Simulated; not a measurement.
Consider WTe2/WTe2 (multilayer of trigonal-prismatic sheets).

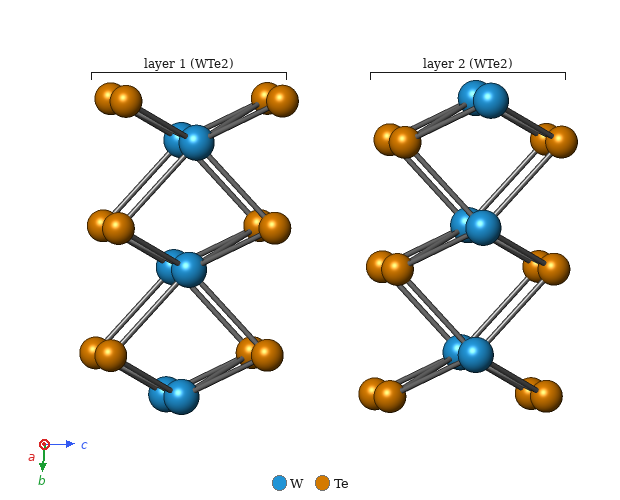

The structure (tungsten blue, tellurium orange). 2×3×1 cells are drawn.

The cell holds 6 atoms: 2 W and 4 Te. Its edges and angles: a = 3.443 Å, b = 3.443 Å, c = 43.900 Å, α = 90.0°, β = 90.0°, γ = 120.0°. Regions: layer 1 (WTe2), 3 atoms (1 W and 2 Te); layer 2 (WTe2), 3 atoms (1 W and 2 Te). Vacuum lies along c.

```xyz
6
Lattice="3.4430 0.0000 0.0000 -1.7215 2.9817 0.0000 0.0000 0.0000 43.9000" Properties=species:S:1:pos:R:3
W     0.0000    1.9878   18.6040
Te    1.7215    0.9939   20.4308
Te    1.7215    0.9939   16.7802
W     1.7215    0.9939   25.2960
Te    0.0000    1.9878   27.1198
Te    0.0000    1.9878   23.4692
```

The structure was relaxed with PBEsol-D3(BJ). The runs that relaxed it are not among those shown. Spin-orbit coupling is left out unless a run names it. PAW set soft_2, made with PBE.

Gaps computed with an electronic-structure code without a self-energy: PBEsol 0.84 eV and PBEsol+SOC 0.75 eV.

Estimate the G0W0@PBEsol gap with 9×9×1 mesh, 599 empty bands, screening to 70 eV, default PAW files.

About 1.22 eV: on its mesh the run moves the gap from 0.96 eV by +0.38 eV, and the mesh misses the edges by 0.12 eV. Spin-orbit coupling is not in that value; its −0.10 eV at the PBEsol level would bring it to about 1.13 eV. Bands and cutoff are finite, so the gap is not at the basis limit. The miss can reach some tenths of an eV and take either sign; the mesh is an error of its own. The mesh in the plane is coarse for a sheet; gap and any exciton binding can still move on denser ones. The many-body steps are scalar-relativistic: spin-orbit coupling is not in them.

Wall times of the underlying runs (Te2W, 6 atoms, cutoff 420 eV), all on 1 × NVIDIA H100 80GB HBM3 (shared by up to 6 runs) with 3 threads of AMD EPYC 7R13 (Zen 3), shared host:

| run | level | k-mesh | empty bands | screening cutoff | frequencies | wall time |
| --- | --- | --- | --- | --- | --- | --- |
| SCF and bands | PBEsol | 6×6×1 | – | – | – | 8.1 s |
| G0W0 | PBEsol | 9×9×1 | 599 | 70 eV | contour deformation | 98 s |
| SCF and bands | PBEsol, spin-orbit | 6×6×1 | – | – | – | 11 s |

[Paths, hosts, dates, memory and timing lines, banners, echoed tables and standing remarks are left out of the program output.]

[Logs are printed without paths, hosts, clocks, repeated set-up lines and the standing remarks that a program may print on its own settings, such as how far it seeks lower states.]

[Runs of the session that timed out or met a known fault of the program may be left out.]

[Cells called generated may have been cut or substituted from an entry of the Crystallography Open Database or the Materials Project.]

[Hosts, paths, dates, database ids (printed as entryN), source tags and the programs' standing remarks are cut or masked in the printed files.]
